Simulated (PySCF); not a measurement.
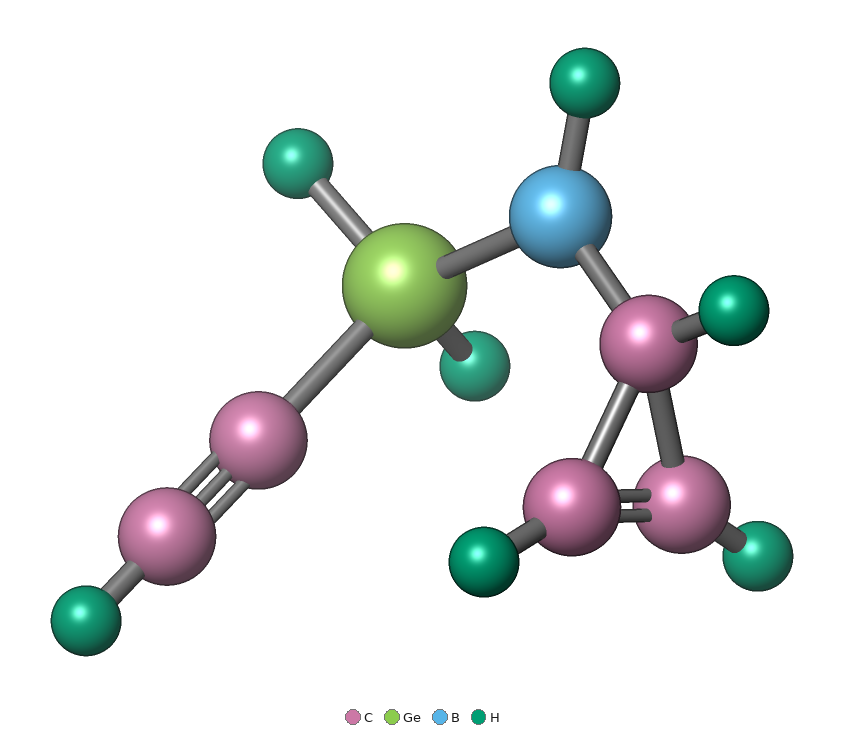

A ball-and-stick model of a molecule. Multiple sticks mark multiple bonds (one Kekulé form).

The geometry was computed by an optimisation with GFN2-xTB. No frequency run is at hand to confirm it as a minimum.

Identify the structure.

It has 14 atoms: 5 carbon, 7 hydrogen, 1 boron and 1 germanium (C₅H₇BGe). As SMILES it reads `C#[C][GeH2][BH]C1C=C1`. Among its groups: alkene, alkyne, B–H bond. The point group is C1. Coordination, clear cases only: 2 C linear; 1 Ge tetrahedral; 1 B trigonal planar.

The parts below concern this one geometry. Atoms keep their numbers from picture to picture.

Geometry

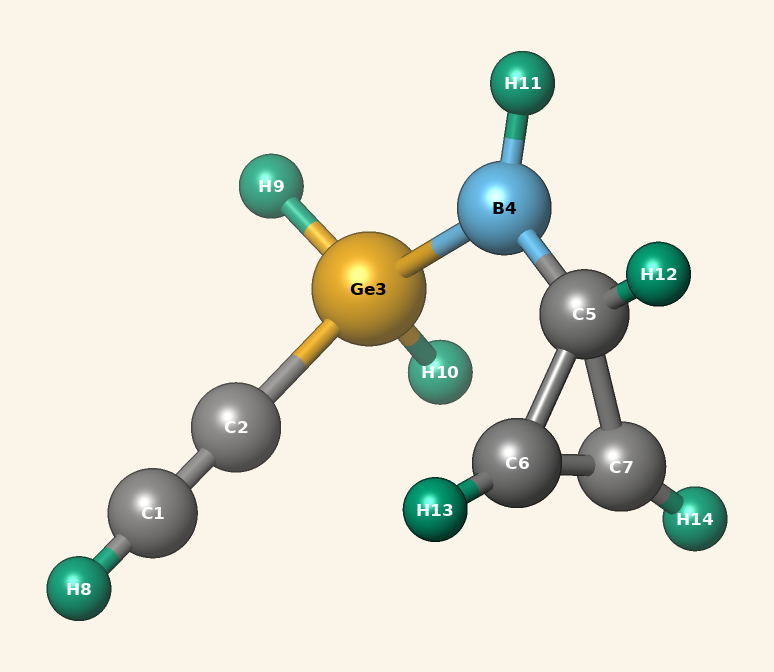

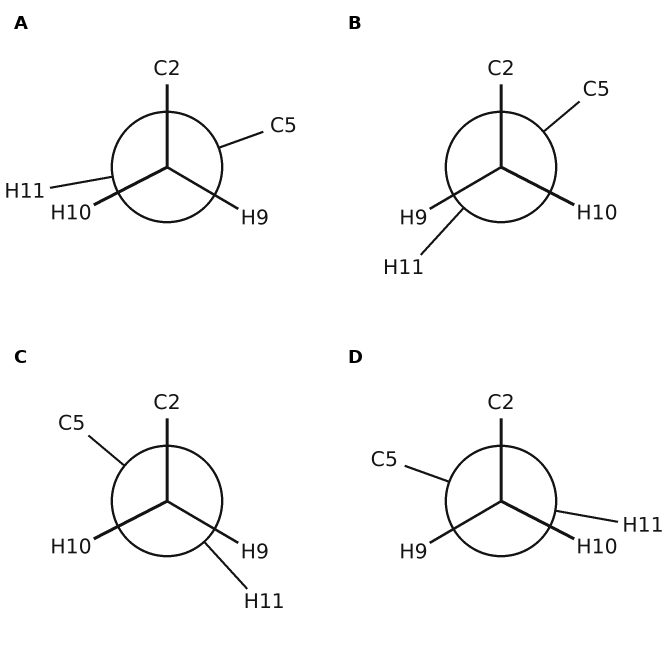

Distant atoms are faded towards the background colour. Bonds that would overlap in a projection are set slightly apart. No frequency run is at hand to confirm it as a minimum.

Which Newman projection shows the view along Ge3–B4, with Ge3 in front?

Answer. B. The torsion angle C2–Ge3–B4–C5 is 50°, synclinal (gauche).

Spin–spin coupling

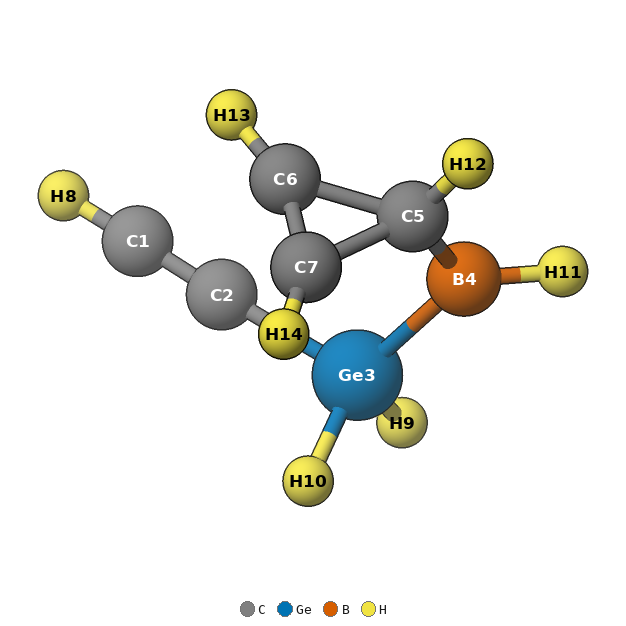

No frequency run is at hand to confirm it as a minimum. Level of theory: B3LYP/pcJ-1 (pcSseg-1 on Ge) indirect spin-spin coupling, non-relativistic, gas phase (PySCF 2.14.0). Isotopes: 11B, 13C, 1H.

Give the spin–spin coupling constants of these pairs, with the number of bonds between them: B4/C5, B4/H11, C2/B4, B4/H12, B4/H9, B4/H10, C1/B4.

| pair | bonds apart | J (Hz) |
| --- | --- | --- |
| B4, C5 | 1 | 70.9 |
| B4, H11 | 1 | 133.7 |
| C2, B4 | 2 | 1.9 |
| B4, H12 | 2 | 10.3 |
| B4, H9 | 2 | 10.9 |
| B4, H10 | 2 | 6.2 |
| C1, B4 | 3 | 1.6 |

Electronic properties

No frequency run is at hand to confirm it as a minimum. Properties computed with B3LYP/pcJ-1 (pcSseg-1 on Ge), gas phase (PySCF 2.14.0).

What is the HOMO–LUMO gap?

Answer. 4.96 eV.

Give the HOMO energy (Kohn–Sham orbital) at this level.

Answer. −7.11 eV.

What is the dipole moment?

Answer. 2.17 D.

Quadrupole coupling

No frequency run is at hand to confirm it as a minimum. Electric field gradients from the ground-state density, B3LYP/pcJ-1 (pcSseg-1 on Ge) (PySCF 2.14.0), non-relativistic apart from any core potentials.

Give the largest field-gradient component, the quadrupole coupling constant and the asymmetry for 73Ge at Ge3 (Q = −196 mb), 11B at B4 (Q = 40.59 mb), 2H at H8 (Q = 2.86 mb), 2H at H9 (Q = 2.86 mb), 2H at H10 (Q = 2.86 mb), 2H at H11 (Q = 2.86 mb).

```json
{"atom": "Ge3", "V_zz (a.u.)": "1.220", "e²qQ/h (MHz)": "−56.2", "η": "0.96"}
{"atom": "B4", "V_zz (a.u.)": "0.551", "e²qQ/h (MHz)": "5.26", "η": "0.23"}
{"atom": "H8", "V_zz (a.u.)": "0.375", "e²qQ/h (MHz)": "0.252", "η": "0.00"}
{"atom": "H9", "V_zz (a.u.)": "0.154", "e²qQ/h (MHz)": "0.104", "η": "0.03"}
{"atom": "H10", "V_zz (a.u.)": "0.153", "e²qQ/h (MHz)": "0.103", "η": "0.02"}
{"atom": "H11", "V_zz (a.u.)": "0.234", "e²qQ/h (MHz)": "0.157", "η": "0.11"}
```

The geometry is semi-empirical. Around B, Ge such bond lengths and angles can be off by a tenth of an ångström or more and by several degrees, and values that hang on the shape move with them.

The PySCF run behind this (14 atoms in its input) took 4 min of wall time on one thread of Intel Xeon at 2.5 GHz, with a peak memory of 1.1 GiB. The host was shared with other jobs.
